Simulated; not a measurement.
# Ge2WN4 (MoSi2N4-type monolayer): band gap by G0W0 on HSE06, part 2 of 2

How far does one-shot GW move the HSE06 gap of Ge2WN4 (MoSi2N4-type monolayer)?

HSE06, then G0W0 on it, plane waves, PAW. Known limits of the many-body steps: not at the basis limit; coarse mesh for a sheet; no spin-orbit coupling.

So far. Step 2 (HSE06 levels on the mesh and at the corners of the zone): The gap is indirect, with the least direct gap 0.66 eV higher.

In doubt: masses and optical values from hybrid runs of this build are listed as unsure, which bears on the screening that GW takes from such a start.

## (3) One-shot GW

Now the one-shot GW correction: screening in the RPA, then the self-energy of the levels asked for. This step takes PAW set soft_1 files.

This step: G0W0 on HSE06, plane waves, PAW; PAW set soft_1.

Input file input.yaml:

```yaml
crystal:
  lattice:
    - [3.0225679901, 0.0, 0.0]
    - [-1.511283995, 2.6176206641, 0.0]
    - [0.0, 0.0, 38.0]
  atoms:
    - { symbol: W, position: [0.0, 0.0, 0.5] }
    - { symbol: "N", position: [0.3333333333, 0.6666666667, 0.5320268673] }
    - { symbol: "N", position: [0.3333333333, 0.6666666667, 0.4679731327] }
    - { symbol: Ge, position: [0.3333333333, 0.6666666667, 0.5814330809] }
    - { symbol: Ge, position: [0.3333333333, 0.6666666667, 0.4185669191] }
    - { symbol: "N", position: [0.6666666667, 0.3333333333, 0.5976206751] }
    - { symbol: "N", position: [0.6666666667, 0.3333333333, 0.4023793249] }
  periodic: [true, true, false]
kpoints:
  mp_grid: { grid: [6, 6, 1] }
hamiltonian:
  xc: hse06
  pseudopotentials: { kind: paw, paw: { folder: soft_1 } }
scf:
  occupations: { method: fixed }
gw:
  n_empty_bands: 166
  ecut_chi: 39.0
  qp_bands: [v2, c2]
  qp_kpoints: band_edges
  screening: { model: contour_deformation }
```

Launch:

```bash
$ dft run input.yaml --threads 4 --pin off --max-ram 17510MiB --backend cpu --events-out ev --progress --plain --runs-dir out
```

Numbers of over 12 decimals in the logs are rounded to 6 here.

Output:

```text
[...]
Crystal: 7 atoms, lattice volume = 300.654 Å³
Basis set: ecut = 420 eV, 5767 PW (Γ)
Bands: 38, of which v1, the nominal top of the filled ones, is band 31 counted from 1 (30 counted from 0)
Symmetry: 12 space group operations
[...]
k-points: 7 of 36 (time reversal used)
[...]
SCF iter   9: F=-20513.397706 eV  HF=-20513.397858 eV  |F-HF|=1.52e-4  |Δ(HF+E_count)|=   5.33e-5  Δρ=1.97e-4  dr2=1.74e-4  ethr=6.02e-7  ⟨swp⟩=2.9  Hψ=602  notcnv=0  defer=1
SCF 1 stopped early in 9 iterations: F = -20513.397706 eV  dr2 = 1.74e-4
[...]
Frozen-core exchange: fock
SCF iter   1: F=—  HF=-20515.662456 eV  |F-HF|=—  |Δ(HF+E_count)|=         —  Δρ=5.87e-3  dr2=7.68e-2  ethr=2.80e-6  ⟨swp⟩=10.6  Hψ=1479  notcnv=0
[...]
SCF iter   8: F=-20515.649708 eV  HF=-20515.649708 eV  |F-HF|=2.26e-7  |Δ(HF+E_count)|=   9.63e-6  Δρ=7.76e-6  dr2=8.75e-6  ethr=5.51e-8  ⟨swp⟩=3.0  Hψ=700  notcnv=0
SCF 2 stopped early in 8 iterations: F = -20515.649708 eV  dr2 = 8.75e-6
[...]
hybrid outer 1: dexx = +2.761e-2 eV, tail = 1.54e-4 eV
[...]
Frozen-core exchange: fock
SCF iter   1: F=—  HF=-20515.649634 eV  |F-HF|=—  |Δ(HF+E_count)|=         —  Δρ=3.83e-5  dr2=1.91e-6  ethr=1.24e-6  ⟨swp⟩=4.1  Hψ=627  notcnv=0
[...]
SCF iter   5: F=-20515.649636 eV  HF=-20515.649636 eV  |F-HF|=2.03e-8  |Δ(HF+E_count)|=   9.11e-7  Δρ=3.63e-6  dr2=2.87e-8  ethr=1.83e-11  ⟨swp⟩=6.7  Hψ=1103  notcnv=0  defer=10
SCF 3 converged in 5 iterations: F = -20515.649636 eV  dr2 = 2.87e-8
[...]
NSCF: frozen V_eff on 7 k-points
Exchange-term sweep: 0 of 7 (spin, k) points
Exchange-term sweep: 1 of 7 (spin, k) points
Exchange-term sweep: 2 of 7 (spin, k) points
Exchange-term sweep: 3 of 7 (spin, k) points
Exchange-term sweep: 4 of 7 (spin, k) points
Exchange-term sweep: 5 of 7 (spin, k) points
Exchange-term sweep: 6 of 7 (spin, k) points
Exchange-term sweep: 7 of 7 (spin, k) points
G₀W₀ screening: q 1/7
[... further progress lines ...]
[...]
Free energy (F): -20515.649636 eV
Frozen-core exchange: fock
[...]
Internal energy: -20515.649636 eV  (E = F + TS)
E sigma→0 (E₀):  -20515.649636 eV
Fermi energy:    -5.678548 eV
[...]
--- Band table (eV; the first three rows and the last of 7) ---
  k-point 0: bands = [... 27 lower, -9.0116, -9.0116, -8.3331, -5.6785, -3.0714, -2.9729, -2.0387]
  k-point 1: bands = [... 27 lower, -9.6006, -9.4669, -8.2753, -6.2449, -2.9035, -2.2825, -2.1053]
  k-point 2: bands = [... 27 lower, -9.6453, -9.3090, -8.5317, -7.2348, -2.4018, -2.1814, -1.9916]
  k-point 6: bands = [... 27 lower, -9.5302, -9.1539, -8.9525, -6.3404, -4.0404, -1.2075, -0.2018]
  the weakly bound empty levels are not read free of the cell's end (exact_exchange)
  guard bands above this table: 4 of the run's 38 bands. The solve was not asked for them (output.publish_guard_bands: true or output.eigenvalues: true publishes all)
--- G₀W₀: contour deformation, 6 samples at zero and on the imaginary axis and 2 off it, 36 q-points, 166 empty bands' worth ---
  eigenvalues of the whole cell's RPA ε∞ on this k-mesh (on a slab, of 1 + 4πα/V) = 1.2042, 2.9272, 2.9272; static W/v taken at q = 0 is 0.504424
  gw.qp_kpoints: band_edges: 6 of 7 stored k-points solved, in 1 pass; an edge of the gap read off the rows below is read off those points alone
    valence top: of the k-points left out ik 4 came nearest to being solved in a further pass, in band 31 (counted from 1, as in the quasiparticle table): it holds the edge there only if its correction is more favourable than any solved in that band by at least 1.448 eV; those differ by 0.097 eV
    conduction bottom: of the k-points left out ik 4 came nearest to being solved in a further pass, in band 32 (counted from 1, as in the quasiparticle table): it holds the edge there only if its correction is more favourable than any solved in that band by at least 1.205 eV; those differ by 0.293 eV
    ik  band        ε_KS         Σx   Σc(E_QP)       V_xc       Z   E_QP_lin       E_QP  E_QP is
     0    30     -8.3331   -21.4634     3.2799   -18.6268  0.7935    -7.8886    -7.8898  root
     0    31     -5.6785   -19.9002     1.0339   -19.3973  0.7931    -5.1507    -5.1475  root
     0    32     -3.0714   -12.1742    -3.3486   -16.5064  0.8087    -2.0693    -2.0878  root
     0    33     -2.9729   -11.6680    -3.4508   -16.1407  0.8128    -1.9293    -1.9510  root
     1    30     -8.2753   -21.9262     3.3546   -19.0964  0.7834    -7.7550    -7.7506  root
     1    31     -6.2449   -20.4139     1.5220   -19.4012  0.7855    -5.7391    -5.7356  root
     1    32     -2.9035   -12.8031    -3.3499   -17.1161  0.8012    -1.9210    -1.9404  root
     1    33     -2.2825   -12.2764    -3.8519   -17.0290  0.7997    -1.3635    -1.3818  root
     2    30     -8.5317   -21.8233     3.5025   -18.7847  0.7788    -8.0714    -8.0678  root
     2    31     -7.2348   -19.7198     1.7565   -18.4092  0.7789    -6.7922    -6.7889  root
     2    32     -2.4018   -13.9719    -3.5319   -18.4569  0.7892    -1.4269    -1.4487  root
     2    33     -2.1814   -10.1780    -3.8029   -14.7684  0.8091    -1.3815    -1.3940  root
     3    30     -8.5054   -21.7859     3.6086   -18.6136  0.7773    -8.0724    -8.0691  root
     3    31     -7.1298   -19.5575     1.7397   -18.2515  0.7848    -6.6990    -6.6961  root
     3    32     -2.6980    -9.3500    -3.7098   -13.7704  0.8166    -1.9780    -1.9874  root
     3    33     -2.1897    -9.6202    -3.7198   -14.1630  0.8138    -1.3525    -1.3669  root
     5    30     -8.7100   -21.8336     3.6162   -18.6573  0.7765    -8.2732    -8.2701  root
     5    31     -7.0444   -20.0348     1.5797   -18.9473  0.7822    -6.5559    -6.5522  root
     5    32     -2.8108   -16.4338    -3.2501   -20.6764  0.7803    -1.7952    -1.8184  root
     5    33     -1.4396   -15.2399    -4.1249   -20.2850  0.7724    -0.4959    -0.5194  root
     6    30     -8.9525   -21.4121     3.6376   -18.0709  0.7731    -8.6569    -8.6562  root
     6    31     -6.3404   -20.1124     1.1167   -19.5182  0.7899    -5.8212    -5.8179  root
     6    32     -4.0404   -16.4371    -2.6276   -20.0682  0.7880    -3.0166    -3.0369  root
     6    33     -1.2075   -14.5724    -4.1340   -19.6518  0.7781    -0.2379    -0.2622  root
```

Run time: 4.3 min. Hardware: 4 threads of Arm Neoverse V1, shared host; peak memory 6.4 GiB; 16 min of CPU time.

Numbers from this step:

```
bands summed                                 : 197
plane waves in the screening matrix          : 189
q-points in the mesh                         : 36
G0W0 gap on the mesh                         : 2.111 eV
k of the valence top                         : 0, 0, 0
k of the conduction bottom                   : 0.3333, 0.3333, 0
starting gap on the mesh                     : 1.638 eV
Z at the valence top                         : 0.7931
Z at the conduction bottom                   : 0.7880
least direct G0W0 gap on the computed points : 2.781 eV
```

The gap on the mesh goes from 1.64 eV to 2.11 eV, a correction of +0.47 eV. Between the two edge states, bare exchange in place of the xc potential would open the gap by 4.13 eV, and correlation takes back 3.66 eV.

Limits: finite bands, cutoff and mesh; coarse mesh for a sheet; no spin-orbit coupling. v1 is the top filled band, c1 the lowest empty one. Levels before and after the correction, in eV, zero at the valence-band top of each column:

```csv
,conduction bottom,valence top
HSE06,1.64,0.00
G0W0,2.11,0.00
```

|  | level | occupation | energy (eV) |
| --- | --- | --- | --- |
| HSE06 | Γ v2 | 2 | -2.655 |
| HSE06 | Γ v1 | 2 | 0.000 |
| HSE06 | Γ c1 | 0 | 2.607 |
| HSE06 | Γ c2 | 0 | 2.706 |
| HSE06 | (0.333 0.333 0) v2 | 2 | -3.274 |
| HSE06 | (0.333 0.333 0) v1 | 2 | -0.662 |
| HSE06 | (0.333 0.333 0) c1 | 0 | 1.638 |
| HSE06 | (0.333 0.333 0) c2 | 0 | 4.471 |
| G0W0 | Γ v2 | 2 | -2.742 |
| G0W0 | Γ v1 | 2 | 0.000 |
| G0W0 | Γ c1 | 0 | 3.060 |
| G0W0 | Γ c2 | 0 | 3.197 |
| G0W0 | (0.333 0.333 0) v2 | 2 | -3.509 |
| G0W0 | (0.333 0.333 0) v1 | 2 | -0.670 |
| G0W0 | (0.333 0.333 0) c1 | 0 | 2.111 |
| G0W0 | (0.333 0.333 0) c2 | 0 | 4.885 |

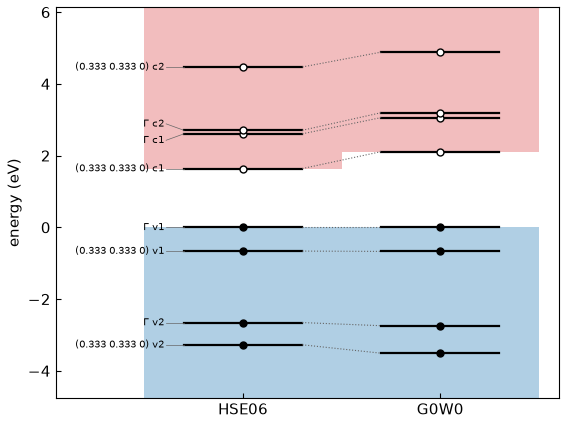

Levels before and after the correction. Shaded: valence and conduction bands. Filled marks are occupied levels, open marks empty ones.

The parts of the quasiparticle energy at the two band edges (eV; QP = start + Σx + Σc − Vxc):

```
 run               edge  start      Σx     Σc     Vxc     Z     QP
G0W0        valence top  -5.68  -19.90   1.03  -19.40  0.79  -5.15
G0W0  conduction bottom  -4.04  -16.44  -2.63  -20.07  0.79  -3.04
```

For a hybrid start, Vxc holds its share of exact exchange.

## (4) Outcome

| Quantity | Value |
| --- | --- |
| HSE06 gap | 1.64 eV, indirect |
| G0W0 gap on the mesh | 2.11 eV, from k = Γ to k = (0.333, 0.333, 0.000) |
| GW settings | 6×6×1 mesh, 166 empty bands, screening to 39 eV, PAW set soft_1 files |
| known limits | not at the basis limit; coarse mesh for a sheet; no spin-orbit coupling |

The correction moves the gap on the mesh from 1.64 eV to 2.11 eV (+0.47 eV): the valence edge shifts by +0.53 eV and the conduction edge by +1.00 eV on the run's own scale; in a sheet such absolute shifts are far from their band limit. Z is 0.79 and 0.79 at the edges, as usual for well-defined quasiparticles. The GW step took 4.3 min, about 2.5 times the 1.7 min of the HSE06 step. Bands and cutoff are finite, so the gap is not at the basis limit. The miss can reach some tenths of an eV and take either sign; the mesh is an error of its own. Mesh or cutoff lie under what a gap needs, so these runs test behaviour and cost; their gaps are not to be quoted. The mesh in the plane is coarse for a sheet; gap and any exciton binding can still move on denser ones. The many-body steps are scalar-relativistic: spin-orbit coupling is not in them.

[Paths, hosts, dates, memory and timing lines, banners, echoed tables and standing remarks are left out of the program output.]

[Logs are printed without paths, hosts, clocks, repeated set-up lines and the standing remarks that a program may print on its own settings, such as how far it seeks lower states.]

[Runs of the session that timed out or met a known fault of the program may be left out.]

[Cells called generated may have been cut or substituted from an entry of the Crystallography Open Database or the Materials Project.]

[Hosts, paths, dates, database ids (printed as entryN), source tags and the programs' standing remarks are cut or masked in the printed files.]
